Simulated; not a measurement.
# Mg2C: from a guess to a relaxed structure

Where does this trial cell of Mg2C go when cell and atoms are let free?

Method: DFT PBE+D3(BJ), scalar-relativistic, plane waves, PAW.

## Step 1: The structure to begin with

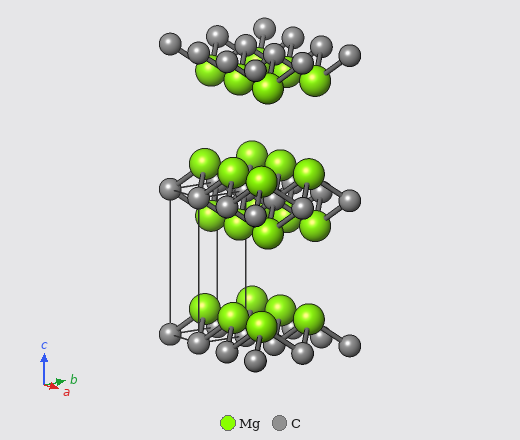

The starting structure, seen slightly off an axis (magnesium green, carbon grey). 3×2×2 cells are drawn. Atoms on the faces are drawn again on the opposite ones.

Coordinates:

```xyz
3
Lattice="2.7953 0.0000 0.0000 -1.3976 2.4208 0.0000 0.0000 0.0000 5.3548" Properties=species:S:1:pos:R:3 pbc="T T T"
Mg    0.0000    1.6138    4.2974
Mg    1.3976    0.8069    1.0574
C     0.0000    0.0000    0.0000
```

A structure generator made this guess: sheets of the M2X type stacked, one a cell (P-3m1, No. 164). Lengths come from tabulated atomic sizes and are only a guess.

## Step 2: A first look at the guess

File input.yaml:

```yaml
crystal:
  lattice:
    - [2.79525424, 0.0, 0.0]
    - [-1.39762712, 2.42076118, 0.0]
    - [0.0, 0.0, 5.35483051]
  atoms:
    - { symbol: Mg, position: [0.33333333, 0.66666667, 0.80253058] }
    - { symbol: Mg, position: [0.66666667, 0.33333333, 0.19746942] }
    - { symbol: C, position: [0.0, 0.0, 0.0] }
basis:
  ecutwfc: 420
kpoints:
  mp_grid: { grid: [6, 6, 4] }
hamiltonian:
  xc: pbe
  dispersion: d3bj
scf:
  occupations: { method: gaussian, width: 0.1 }
  lower_state_search: "off"
output:
  forces: true
  stress: true
  eigenvalues: true
```

Run with:

```console
dft run input.yaml --threads 1 --pin off --max-ram 2048MiB --backend cpu --events-out ev --progress --plain --runs-dir out
```

Standard output, shortened:

```text
Warning: RAYON_NUM_THREADS=1 ignored (pool sized by the plan → 1); use --threads N
[...]
Pseudopotentials: kind: paw
Pseudopotential: Mg, paw, valence charge 10, recommended cutoff 420 eV (normal), Mg.paw
Pseudopotential: C, paw, valence charge 4, recommended cutoff 420 eV (normal), C.paw
Functional definition: PBE
[...]
Crystal: 3 atoms, lattice volume = 36.234 Å³
Basis set: ecut = 420 eV, 725 PW (Γ), exchange–correlation on 40×40×72 points (8 copies of the dense FFT grid, shifted against one another)
Bands: 16, of which v1, the nominal top of the filled ones, is band 12 counted from 1 (11 counted from 0)
Symmetry: 12 space group operations
Space group: P-3m1 (ITA 164), of the structure as read, at distance tolerance 3.3e-5 Å
[...]
SCF converged after 7 iterations
Free energy (F): -4095.027544 eV
[...]
E sigma→0 (E₀):  -4095.024508 eV
Entropy (-TS):   -0.006072 eV (-2.024 meV/atom)
Fermi energy:    9.188727 eV
[...]
--- Forces (eV/Å), atoms counted from 1 ---
  atom   1  Mg     0.00000000     0.00000000    -4.44164188
  atom   2  Mg     0.00000000    -0.00000000     4.44164188
  atom   3  C      0.00000000    -0.00000000     0.00000000
[...]
--- Stress (GPa, compression-positive) ---
       65.715403       0.000000      -0.000000
        0.000000      65.715403       0.000000
        0.000000      -0.000000      37.663930
  P = ⅓ Tr σ = 56.3649 GPa (563.649 kbar)
--- Band table (eV; the first three rows and the last of 24) ---
  k-point 0: bands = ["-65.0955", "-65.0754", "-31.9343", "-31.7947", "-31.7869", "-31.7869", "-31.7699", "-31.7699", "-3.8401", "3.8970", "5.3092", "10.6973", "10.6973", "15.0839", "19.5786", "20.7263"]
[...]
```

It took 0.55 s on 1 thread of Intel Xeon 6975P-C (Granite Rapids), shared host; peak memory 0.31 GiB.

Read-out: pressure 56.4 GPa, largest force 4.44 eV/Å, gap on this mesh none (metal). A cheap, loose relaxation comes first.

## Step 3: Spin check on a coarse mesh

input.yaml: that of step 2 with these lines changed.

```diff
@@ -8,3 +8,3 @@
     - { symbol: Mg, position: [0.66666667, 0.33333333, 0.19746942] }
-    - { symbol: C, position: [0.0, 0.0, 0.0] }
+    - { symbol: C, position: [0.0, 0.0, 0.0], spin: 1.0 }
 basis:
@@ -23 +23,4 @@
   eigenvalues: true
+  populations: true
+magnetization:
+  spin_polarized: true
```

Run with:

```console
dft run input.yaml --threads 1 --pin off --max-ram 2048MiB --backend cpu --events-out ev --progress --plain --runs-dir out
```

Standard output, shortened:

```text
[...]
SCF converged after 23 iterations
Magnetization: 0.0000 μB (12.0000 up, 12.0000 down)
Absolute magnetization: 0.0000 μB (∫|ρ↑−ρ↓|, with the PAW one-centre terms)
Spin contamination: 0.0000 ħ² per cell (⟨S²⟩ above its minimum at these occupations)
[...]
--- Band table (eV; the first three rows and the last of 48) ---
  k-point 0 ↑: bands = ["-65.0956", "-65.0755", "-31.9343", "-31.7947", "-31.7869", "-31.7869", "-31.7699", "-31.7699", "-3.8402", "3.8969", "5.3092", "10.6973", "10.6973", "15.0839", "19.5786", "20.7263", "23.0401"]
[...]
--- Löwdin populations: 3 sites ---
  site symbol       q [e]    m [muB]
     0     Mg      8.7311    -0.0000
     1     Mg      8.7311    -0.0000
     2      C      6.1807     0.0000
  spilling = 0.014878 (of n_electrons = 24.000000)
```

Run time: 2.2 s. Hardware: 1 thread of Intel Xeon 6975P-C (Granite Rapids), shared host; peak memory 0.31 GiB.

Site by site:

```tsv
atom	Löwdin electrons
Mg1	8.73
Mg2	8.73
C3	6.18
```

The Löwdin counts miss 0.36 of the 24 electrons, which the atomic orbitals do not span, so they are no charges.

The same cell is solved with trial moments on C. The largest site moment that stays is 0.00 μB and the cell's total 0.00 μB. The workflow keeps spin only above 0.25 μB on a site, so the next run goes without spin.

[end of part 1 of 3]
